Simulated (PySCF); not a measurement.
# Run report: Al$_{2}$Si$_{2}$H$_{6}$, property calculation

- system: Al$_{2}$Si$_{2}$H$_{6}$
- method: M06-2X/cc-pVDZ, RKS (PySCF 2.14.0)

The geometry comes from this level: PBE0-D4/def2-TZVP.

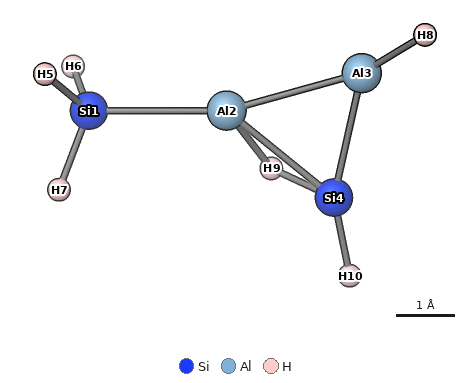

The structure (ball-and-stick view, seen at a tilt; atoms are numbered from 1 in the order of the input). Sticks mark near contacts. Bond lengths as drawn: Al–Al 2.48 Å, Al–H 1.58 to 1.88 Å, Al–Si 2.34 to 2.46 Å and H–Si 1.49 to 1.58 Å.

**Key numbers**

```csv
quantity,value
outcome,converged
total energy,−1067.282189 hartree
basis functions,102
HOMO,−6.87 eV
LUMO,−1.13 eV
dipole moment,0.40 D
hardware,"1 thread of Arm Neoverse V1, 24 GiB of memory available, shared host"
wall time,2.8 min
peak memory,0.61 GiB
```

**The input (job.py)**
```python
# [SiH3][Al]1[AlH][SiH2]1
import numpy
from pyscf import gto, scf, dft, lo

molecule = gto.M(
    atom='''
Si    -1.426500     1.264600    -1.412100
Al    -0.140100    -0.429800    -0.177000
Al     0.542000    -2.376000     1.198900
Si     1.875500    -0.449300     1.195500
H     -1.958600     0.687200    -2.679200
H     -2.589700     1.742300    -0.611500
H     -0.589800     2.446700    -1.761500
H      0.798300    -3.933700     1.336500
H      0.619900     0.509800     1.257200
H      2.952200     0.487100     1.656400
''',
    basis='cc-pvdz',
    spin=0,
    charge=0,
    max_memory=1860,
    verbose=3,
)

calc0 = dft.RKS(molecule)
calc0.xc = 'm06-2x'
calc0.grids.level = 8
calc0.conv_tol = 1e-10
calc0.kernel()
if not calc0.converged:
    calc0 = calc0.newton().run(calc0.mo_coeff, calc0.mo_occ)

e_final = calc0.e_tot
print('Final energy', e_final)
calc0.analyze()
quad = calc0.quad_moment()
occ = calc0.mo_coeff[:, calc0.mo_occ > 0]
iaos = lo.vec_lowdin(lo.iao.iao(molecule, occ), calc0.get_ovlp())
c = iaos.T @ calc0.get_ovlp() @ occ
pop_iao, q_iao = scf.hf.mulliken_pop(lo.iao.reference_mol(molecule), (c * calc0.mo_occ[calc0.mo_occ > 0]) @ c.T, numpy.eye(c.shape[0]), verbose=0)
print('IAO charges', numpy.round(q_iao, 4))
```

Launched with:
```bash
OMP_NUM_THREADS=1 python job.py
```

**What the program printed**
```
converged SCF energy = -1067.28218868998
Final energy -1067.28218868998
**** MO energy ****
MO #1   energy= -67.0236431751548  occ= 2
MO #2   energy= -67.0167659916721  occ= 2
MO #3   energy= -56.8802838638051  occ= 2
MO #4   energy= -56.8741485574195  occ= 2
MO #5   energy= -5.55551861367092  occ= 2
MO #6   energy= -5.55008304496559  occ= 2
MO #7   energy= -4.39443964905576  occ= 2
MO #8   energy= -4.38896356465777  occ= 2
MO #9   energy= -3.8637549378905   occ= 2
MO #10  energy= -3.86198366489701  occ= 2
MO #11  energy= -3.86116763668363  occ= 2
MO #12  energy= -3.8578774784251   occ= 2
MO #13  energy= -3.85782244356461  occ= 2
MO #14  energy= -3.857808459478    occ= 2
MO #15  energy= -2.89557499871163  occ= 2
MO #16  energy= -2.89368453893437  occ= 2
MO #17  energy= -2.89175057310573  occ= 2
MO #18  energy= -2.89090877396434  occ= 2
MO #19  energy= -2.88813267616959  occ= 2
MO #20  energy= -2.8864764716338   occ= 2
MO #21  energy= -0.629775654502956 occ= 2
MO #22  energy= -0.605728074119975 occ= 2
MO #23  energy= -0.469767235495174 occ= 2
MO #24  energy= -0.441354938664734 occ= 2
MO #25  energy= -0.403235115172663 occ= 2
MO #26  energy= -0.40291376316528  occ= 2
MO #27  energy= -0.358462980571428 occ= 2
MO #28  energy= -0.35552537155871  occ= 2
MO #29  energy= -0.254359233206225 occ= 2
MO #30  energy= -0.252326242887778 occ= 2
MO #31  energy= -0.0415600884321934 occ= 0
MO #32  energy= -0.0318679064801179 occ= 0
MO #33  energy= -0.00068782932167788 occ= 0
MO #34  energy= 0.00998485308276087 occ= 0
MO #35  energy= 0.0186309638735429 occ= 0
MO #36  energy= 0.0494594817680496 occ= 0
MO #37  energy= 0.0851599614663627 occ= 0
MO #38  energy= 0.0871367033502024 occ= 0
MO #39  energy= 0.113723461547879  occ= 0
MO #40  energy= 0.121425399419487  occ= 0
MO #41  energy= 0.127223891430186  occ= 0
MO #42  energy= 0.134945074139866  occ= 0
MO #43  energy= 0.174891003021536  occ= 0
MO #44  energy= 0.190883926484715  occ= 0
MO #45  energy= 0.205682777768328  occ= 0
MO #46  energy= 0.221853757430498  occ= 0
MO #47  energy= 0.242678332376333  occ= 0
MO #48  energy= 0.256780966128074  occ= 0
MO #49  energy= 0.262065776200117  occ= 0
MO #50  energy= 0.273098197465845  occ= 0
MO #51  energy= 0.27946880326399   occ= 0
MO #52  energy= 0.297330844131047  occ= 0
MO #53  energy= 0.323285337271964  occ= 0
MO #54  energy= 0.329721246149117  occ= 0
MO #55  energy= 0.339563978903635  occ= 0
MO #56  energy= 0.343466697721784  occ= 0
MO #57  energy= 0.359917428149345  occ= 0
MO #58  energy= 0.370478275179733  occ= 0
MO #59  energy= 0.375462752319805  occ= 0
MO #60  energy= 0.392429597638186  occ= 0
MO #61  energy= 0.417794418547595  occ= 0
MO #62  energy= 0.424500743740459  occ= 0
MO #63  energy= 0.43094697937503   occ= 0
MO #64  energy= 0.458080191864848  occ= 0
MO #65  energy= 0.464785329588217  occ= 0
MO #66  energy= 0.491609894705751  occ= 0
MO #67  energy= 0.500307001209503  occ= 0
MO #68  energy= 0.518280032722208  occ= 0
MO #69  energy= 0.524625812258207  occ= 0
MO #70  energy= 0.542352805092316  occ= 0
MO #71  energy= 0.56584879659158   occ= 0
MO #72  energy= 0.569422974363752  occ= 0
MO #73  energy= 0.609463983048494  occ= 0
MO #74  energy= 0.640748293053042  occ= 0
MO #75  energy= 0.665768333005413  occ= 0
MO #76  energy= 0.691477162256924  occ= 0
MO #77  energy= 0.731663276535095  occ= 0
MO #78  energy= 0.760852476851234  occ= 0
MO #79  energy= 0.824749611195114  occ= 0
MO #80  energy= 0.890339398149385  occ= 0
MO #81  energy= 0.946006217847716  occ= 0
MO #82  energy= 0.969808660167468  occ= 0
MO #83  energy= 0.972297319916742  occ= 0
MO #84  energy= 1.06317774207005   occ= 0
MO #85  energy= 1.29530335997923   occ= 0
MO #86  energy= 1.40351282734942   occ= 0
MO #87  energy= 1.42905519780815   occ= 0
MO #88  energy= 1.4309238197689    occ= 0
MO #89  energy= 1.48117567555673   occ= 0
MO #90  energy= 1.50530193012116   occ= 0
MO #91  energy= 1.52122046766009   occ= 0
MO #92  energy= 1.54833930081246   occ= 0
MO #93  energy= 1.5732470251435    occ= 0
MO #94  energy= 1.66922696564579   occ= 0
MO #95  energy= 1.67495635024634   occ= 0
MO #96  energy= 1.69662727645322   occ= 0
MO #97  energy= 1.82861167019178   occ= 0
MO #98  energy= 1.83961139178835   occ= 0
MO #99  energy= 1.87636820463769   occ= 0
MO #100 energy= 1.95617908781096   occ= 0
MO #101 energy= 1.9717783952449    occ= 0
MO #102 energy= 1.9743433030583    occ= 0
 ** Mulliken atomic charges  **
charge of    0Si =      0.15223
charge of    1Al =      0.12873
charge of    2Al =      0.14375
charge of    3Si =     -0.01118
charge of    4H =     -0.07354
charge of    5H =     -0.07170
charge of    6H =     -0.07155
charge of    7H =     -0.09659
charge of    8H =     -0.04873
charge of    9H =     -0.05142
Dipole moment(X, Y, Z, Debye): -0.21570, -0.32976,  0.08922
Traceless quadrupole moment (Debye*A):

IAO charges [ 0.1891  0.1765  0.2347 -0.0211 -0.093  -0.0913 -0.0909 -0.1531 -0.082
 -0.0689]
```

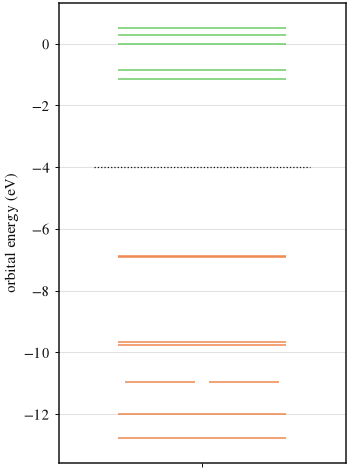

Orbital energies near the frontier; the dotted line parts filled from empty levels, and levels within 0.02 eV of each other stand side by side. Highest filled −6.87 eV, lowest empty −1.13 eV, 5.74 eV apart.
